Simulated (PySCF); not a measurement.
## Geometry relaxation, with input and output: C₂H₅NO (charge +1) (part 1 of 3)

C₂H₅NO (Acetaldoxime), charge +1, multiplicity 2, computed with HF/3-21G, UHF (PySCF 2.14.0).

The atoms were displaced at random from an optimised geometry. The geometry is that of the parent species in another charge or spin state.

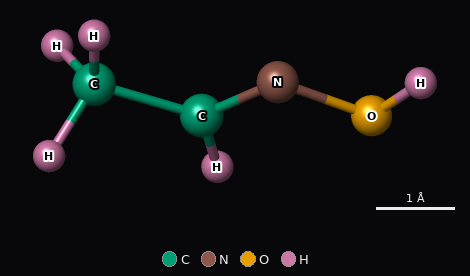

Figure 1. The starting structure (ball-and-stick view, seen at a tilt).

Input file (calc.py)
```python
import numpy
from pyscf import gto, symm
from pyscf.hessian import thermo
from pyscf.geomopt.geometric_solver import kernel as optimise

mol = gto.M(
    atom=[
    ('C', (-0.986877, 0.610018, 0.677118)),
    ('C', (-0.145166, -0.226415, -0.211667)),
    ('N', (1.113680, -0.147927, -0.183770)),
    ('O', (1.717118, -0.951674, -1.133442)),
    ('H', (-1.600252, -0.077141, 1.323286)),
    ('H', (-0.363755, 1.194852, 1.331895)),
    ('H', (-1.661616, 1.243596, 0.102273)),
    ('H', (-0.593901, -0.911991, -0.923863)),
    ('H', (2.667116, -0.767485, -0.976771)),
],
    max_memory=1860,
    charge=1,
    basis='3-21g',
    verbose=3,
    spin=1,
)

mf = mol.UHF()
mf.conv_tol = 1e-10
mf = mf.newton()
converged, mol_eq = optimise(mf, maxsteps=80)
print('converged:', converged)
print(mol_eq.tostring())

mf.reset(mol_eq)
mol = mol_eq
mf.kernel()
energy = mf.e_tot
print('Final energy', energy)
hess = mf.Hessian().kernel()
modes = thermo.harmonic_analysis(mol, hess)
print('frequencies (1/cm)', numpy.round(modes['freq_wavenumber'], 1))
symm.geom.TOLERANCE = 1e-3  # for the symmetry number
th = thermo.thermo(mf, modes['freq_au'], 298.15, 101325)
thermo.dump_thermo(mol, th)
```

Launched with:
```bash
OMP_NUM_THREADS=1 python calc.py
```

The program's output
```
#|     Arguments passed to driver run_optimizer():      |#
customengine              <pyscf.geomopt.geometric_solver.PySCFEngine object>
maxiter                   80
----------------------------------------------------------
Custom engine selected.
Bonds will be generated from interatomic distances less than 1.20 times sum of covalent radii
27 internal coordinates being used (instead of 27 Cartesians)
Internal coordinate system (atoms numbered from 1):
Distance 1-2
Distance 1-5
Distance 1-6
Distance 1-7
Distance 2-3
Distance 2-8
Distance 3-4
Distance 4-9
Angle 2-1-5
Angle 2-1-6
Angle 2-1-7
Angle 5-1-6
Angle 5-1-7
Angle 6-1-7
Angle 1-2-8
Angle 3-2-8
Angle 2-3-4
Angle 3-4-9
Out-of-Plane 2-1-3-8
Dihedral 5-1-2-3
Dihedral 5-1-2-8
Dihedral 6-1-2-3
Dihedral 6-1-2-8
Dihedral 7-1-2-3
Dihedral 7-1-2-8
Dihedral 1-2-3-4
Dihedral 8-2-3-4
Dihedral 2-3-4-9
Translation-X 1-9
Translation-Y 1-9
Translation-Z 1-9
Rotation-A 1-9
Rotation-B 1-9
Rotation-C 1-9
<class 'geometric.internal.Distance'> : 8
<class 'geometric.internal.Angle'> : 10
<class 'geometric.internal.OutOfPlane'> : 1
<class 'geometric.internal.Dihedral'> : 9
<class 'geometric.internal.TranslationX'> : 1
<class 'geometric.internal.TranslationY'> : 1
<class 'geometric.internal.TranslationZ'> : 1
<class 'geometric.internal.RotationA'> : 1
<class 'geometric.internal.RotationB'> : 1
<class 'geometric.internal.RotationC'> : 1
> ===== Optimization Info: ====
> Job type: Energy minimization
> Maximum number of optimization cycles: 80
> Initial / maximum trust radius (Angstrom): 0.100 / 0.300
> Convergence Criteria:
> Will converge when all 5 criteria are reached:
>  |Delta-E| < 1.00e-06
>  RMS-Grad  < 3.00e-04
>  Max-Grad  < 4.50e-04
>  RMS-Disp  < 1.20e-03
>  Max-Disp  < 1.80e-03
> === End Optimization Info ===

Geometry optimization cycle 1
Cartesian coordinates (Angstrom)
 Atom        New coordinates             dX        dY        dZ
   C  -0.986877   0.610018   0.677118    0.000000  0.000000  0.000000
   C  -0.145166  -0.226415  -0.211667    0.000000  0.000000  0.000000
   N   1.113680  -0.147927  -0.183770    0.000000  0.000000  0.000000
   O   1.717118  -0.951674  -1.133442    0.000000  0.000000  0.000000
   H  -1.600252  -0.077141   1.323286    0.000000  0.000000  0.000000
   H  -0.363755   1.194852   1.331895    0.000000 -0.000000  0.000000
   H  -1.661616   1.243596   0.102273    0.000000  0.000000 -0.000000
   H  -0.593901  -0.911991  -0.923863    0.000000  0.000000  0.000000
   H   2.667116  -0.767485  -0.976771    0.000000  0.000000  0.000000

WARN: Mole.unit (angstrom) is changed to Bohr

WARN: HOMO -0.260628515802988 >= LUMO -0.260628515802988

converged SCF energy = -206.391988640718  <S^2> = 0.78200379  2S+1 = 2.0317517
--------------- SecondOrderUHF_Scanner gradients ---------------
         x                y                z
0 C     0.0055232124     0.0174930791    -0.0189197843
1 C     0.0615086399     0.0168086533     0.0234977671
2 N    -0.0488089228    -0.0265227086    -0.0267008956
3 O     0.0069041153     0.0054722049     0.0053383831
4 H    -0.0090247503    -0.0141584974     0.0157095078
5 H     0.0002886059    -0.0052060477    -0.0001183330
6 H    -0.0020399217     0.0039614497    -0.0006116987
7 H     0.0032561478    -0.0046849219    -0.0057842635
8 H    -0.0176071265     0.0068367886     0.0075893171
----------------------------------------------
cycle 1: E = -206.391988641  dE = -206.392  norm(grad) = 0.10136
Step    0 : Gradient = 3.379e-02/6.796e-02 (rms/max) Energy = -206.3919886407
Hessian Eigenvalues: 2.30000e-02 2.30000e-02 2.30000e-02 ... 4.86013e-01 5.13286e-01 7.90942e-01

Geometry optimization cycle 2
Cartesian coordinates (Angstrom)
 Atom        New coordinates             dX        dY        dZ
   C  -0.976040   0.591395   0.686785    0.010837 -0.018623  0.009667
   C  -0.187334  -0.229100  -0.259014   -0.042168 -0.002685 -0.047347
   N   1.098511  -0.056513  -0.147910   -0.015169  0.091414  0.035860
   O   1.724154  -0.905847  -1.076391    0.007036  0.045827  0.057051
   H  -1.565717  -0.074604   1.310902    0.034535  0.002537 -0.012384
   H  -0.348291   1.203406   1.318440    0.015464  0.008554 -0.013455
   H  -1.670665   1.206054   0.126428   -0.009049 -0.037542  0.024155
   H  -0.643469  -0.914673  -0.954004   -0.049568 -0.002682 -0.030141
   H   2.715198  -0.854284  -1.000178    0.048082 -0.086799 -0.023407
converged SCF energy = -206.3978370152  <S^2> = 0.78332527  2S+1 = 2.0330522
--------------- SecondOrderUHF_Scanner gradients ---------------
         x                y                z
0 C     0.0100687182     0.0035122795    -0.0005255387
1 C     0.0004768054    -0.0096391777    -0.0118704012
2 N    -0.0044352152     0.0016995489     0.0011325961
3 O    -0.0066919609     0.0107144660     0.0108404417
4 H     0.0022735627    -0.0001896079    -0.0004340526
5 H    -0.0004397548     0.0003010237     0.0029174267
6 H     0.0022748545    -0.0021997752    -0.0003698077
7 H    -0.0041040567    -0.0018694334    -0.0006892968
8 H     0.0005770468    -0.0023293238    -0.0010013676
----------------------------------------------
cycle 2: E = -206.397837015  dE = -0.00584837  norm(grad) = 0.0264744
Step    1 : Displace = 6.459e-02/1.019e-01 (rms/max) Trust = 1.000e-01 (=) Grad = 8.825e-03/1.665e-02 (rms/max) E (change) = -206.3978370152 (-5.848e-03) Quality = 0.685
Hessian Eigenvalues: 2.29164e-02 2.30000e-02 2.31698e-02 ... 4.55408e-01 5.20207e-01 7.36267e-01

Geometry optimization cycle 3
Cartesian coordinates (Angstrom)
 Atom        New coordinates             dX        dY        dZ
   C  -1.019913   0.600767   0.705450   -0.043873  0.009372  0.018664
   C  -0.116067  -0.164909  -0.189041    0.071267  0.064192  0.069973
   N   1.194981  -0.054899  -0.144898    0.096470  0.001614  0.003012
   O   1.722031  -0.945207  -1.118295   -0.002123 -0.039360 -0.041904
   H  -1.613596  -0.093777   1.280602   -0.047879 -0.019174 -0.030301
   H  -0.472774   1.247530   1.375429   -0.124483  0.044124  0.056989
   H  -1.710721   1.178618   0.101154   -0.040056 -0.027436 -0.025275
   H  -0.558283  -0.847555  -0.888513    0.085186  0.067118  0.065491
   H   2.720689  -0.954735  -1.116827    0.005491 -0.100451 -0.116649
converged SCF energy = -206.398793664242  <S^2> = 0.78718456  2S+1 = 2.0368452
--------------- SecondOrderUHF_Scanner gradients ---------------
         x                y                z
0 C    -0.0122608205    -0.0051634359    -0.0011919008
1 C    -0.0081550109     0.0059835837     0.0052767616
2 N     0.0134788573    -0.0083674719    -0.0107052582
3 O     0.0009044396     0.0076097138     0.0073557218
4 H     0.0025024947     0.0047692159    -0.0023331081
5 H     0.0008663758    -0.0008389059     0.0006976203
6 H     0.0001072309    -0.0013609659     0.0016295904
7 H    -0.0000980446     0.0014152356     0.0023430000
8 H     0.0026544778    -0.0040469693    -0.0030724269
----------------------------------------------
cycle 3: E = -206.398793664  dE = -0.000956649  norm(grad) = 0.0294783
Step    2 : Displace = 1.033e-01/1.522e-01 (rms/max) Trust = 1.000e-01 (=) Grad = 9.826e-03/1.914e-02 (rms/max) E (change) = -206.3987936642 (-9.566e-04) Quality = 0.235
Hessian Eigenvalues: 2.29373e-02 2.30000e-02 2.31213e-02 ... 5.12154e-01 6.35253e-01 7.88214e-01

Geometry optimization cycle 4
Cartesian coordinates (Angstrom)
 Atom        New coordinates             dX        dY        dZ
   C  -1.001986   0.598650   0.699879    0.017926 -0.002117 -0.005571
   C  -0.138748  -0.204605  -0.199503   -0.022681 -0.039696 -0.010462
   N   1.160244  -0.084261  -0.125270   -0.034737 -0.029362  0.019628
   O   1.714716  -0.950042  -1.110131   -0.007315 -0.004835  0.008164
   H  -1.618061  -0.078973   1.289801   -0.004465  0.014804  0.009199
   H  -0.422965   1.230401   1.355478    0.049810 -0.017129 -0.019951
   H  -1.677154   1.202346   0.098173    0.033567  0.023728 -0.002980
   H  -0.576478  -0.878664  -0.913113   -0.018195 -0.031108 -0.024600
   H   2.706778  -0.869019  -1.090254   -0.013911  0.085716  0.026573
converged SCF energy = -206.400042470388  <S^2> = 0.78598775  2S+1 = 2.0356697
--------------- SecondOrderUHF_Scanner gradients ---------------
         x                y                z
0 C    -0.0005855745     0.0017821626    -0.0014069016
1 C    -0.0031415212    -0.0006831759     0.0006044163
2 N     0.0091184030    -0.0060628924    -0.0062659254
3 O    -0.0042015155     0.0056029461     0.0061819954
4 H    -0.0004531767    -0.0009442932     0.0007254022
5 H    -0.0000409428    -0.0003291707     0.0000801766
6 H    -0.0002922571     0.0001739390     0.0000550914
7 H     0.0002270356     0.0000019827    -0.0000378899
8 H    -0.0006304507     0.0004585017     0.0000636350
----------------------------------------------
cycle 4: E = -206.40004247  dE = -0.00124881  norm(grad) = 0.0162835
Step    3 : Displace = 4.771e-02/9.044e-02 (rms/max) Trust = 5.000e-02 (-) Grad = 5.428e-03/1.262e-02 (rms/max) E (change) = -206.4000424704 (-1.249e-03) Quality = 1.077
Hessian Eigenvalues: 2.28170e-02 2.29890e-02 2.42249e-02 ... 5.12908e-01 6.64610e-01 7.12666e-01

Geometry optimization cycle 5
Cartesian coordinates (Angstrom)
 Atom        New coordinates             dX        dY        dZ
   C  -0.998726   0.595619   0.701353    0.003261 -0.003031  0.001474
   C  -0.151667  -0.204893  -0.214011   -0.012920 -0.000288 -0.014508
   N   1.141868  -0.071288  -0.137952   -0.018376  0.012973 -0.012682
   O   1.725733  -0.956501  -1.106812    0.011017 -0.006459  0.003319
   H  -1.609025  -0.079058   1.298867    0.009036 -0.000085  0.009066
   H  -0.407928   1.227354   1.346365    0.015037 -0.003046 -0.009113
   H  -1.680168   1.202273   0.109522   -0.003015 -0.000073  0.011349
   H  -0.590402  -0.881129  -0.925059   -0.013924 -0.002465 -0.011946
   H   2.716662  -0.866545  -1.067213    0.009884  0.002473  0.023041
converged SCF energy = -206.400339720611  <S^2> = 0.78943087  2S+1 = 2.0390497
--------------- SecondOrderUHF_Scanner gradients ---------------
         x                y                z
0 C     0.0024644213    -0.0000572183     0.0000296660
1 C    -0.0057727521     0.0006533142     0.0006998551
2 N     0.0073509470    -0.0067209907    -0.0081468982
3 O    -0.0025893620     0.0066913509     0.0079109060
4 H    -0.0005893102    -0.0005309080     0.0004167443
5 H    -0.0000996539    -0.0000091567    -0.0000902656
6 H    -0.0001067656    -0.0000145571    -0.0003981210
7 H     0.0003314761    -0.0000854406    -0.0004688170
8 H    -0.0009890007     0.0000736063     0.0000469303
----------------------------------------------
cycle 5: E = -206.400339721  dE = -0.00029725  norm(grad) = 0.017952
Step    4 : Displace = 1.774e-02/2.559e-02 (rms/max) Trust = 7.071e-02 (+) Grad = 5.984e-03/1.287e-02 (rms/max) E (change) = -206.4003397206 (-2.973e-04) Quality = 1.479
Hessian Eigenvalues: 2.29766e-02 2.31215e-02 2.53985e-02 ... 5.12356e-01 6.99356e-01 8.91574e-01

Geometry optimization cycle 6
Cartesian coordinates (Angstrom)
 Atom        New coordinates             dX        dY        dZ
   C  -0.995580   0.589953   0.705245    0.003146 -0.005666  0.003892
   C  -0.170058  -0.208434  -0.232019   -0.018391 -0.003541 -0.018008
   N   1.103095  -0.044974  -0.135536   -0.038773  0.026314  0.002416
   O   1.746534  -0.967045  -1.121505    0.020801 -0.010544 -0.014693
   H  -1.599424  -0.075581   1.310975    0.009602  0.003477  0.012108
   H  -0.388218   1.225268   1.331422    0.019710 -0.002086 -0.014942
   H  -1.681947   1.203472   0.126085   -0.001778  0.001198  0.016563
   H  -0.604521  -0.888589  -0.941482   -0.014119 -0.007460 -0.016423
   H   2.736464  -0.868237  -1.038127    0.019802 -0.001692  0.029086
converged SCF energy = -206.401417183203  <S^2> = 0.79696205  2S+1 = 2.0464233
--------------- SecondOrderUHF_Scanner gradients ---------------
         x                y                z
0 C     0.0085200904    -0.0051349592     0.0027131856
1 C    -0.0066228901     0.0019251689    -0.0003358567
2 N     0.0021218135    -0.0067083116    -0.0089047850
3 O    -0.0040361280     0.0085585647     0.0104551912
4 H    -0.0001714693     0.0012899626    -0.0014768369
5 H    -0.0000850218     0.0009033092    -0.0008247224
6 H    -0.0000550375    -0.0000720961    -0.0007867441
7 H     0.0004857404    -0.0005405256    -0.0010904170
8 H    -0.0001570977    -0.0002211130     0.0002509852
----------------------------------------------
cycle 6: E = -206.401417183  dE = -0.00107746  norm(grad) = 0.0221249
Step    5 : Displace = 2.708e-02/4.667e-02 (rms/max) Trust = 1.000e-01 (+) Grad = 7.375e-03/1.410e-02 (rms/max) E (change) = -206.4014171832 (-1.077e-03) Quality = 1.741
Hessian Eigenvalues: 1.40107e-02 2.29861e-02 2.39246e-02 ... 5.13438e-01 7.00962e-01 1.53142e+00
```

Time and hardware: the PySCF run behind this (9 atoms in its input) took 17 s of wall time on one thread of Arm Neoverse V1. The host was shared with other jobs.
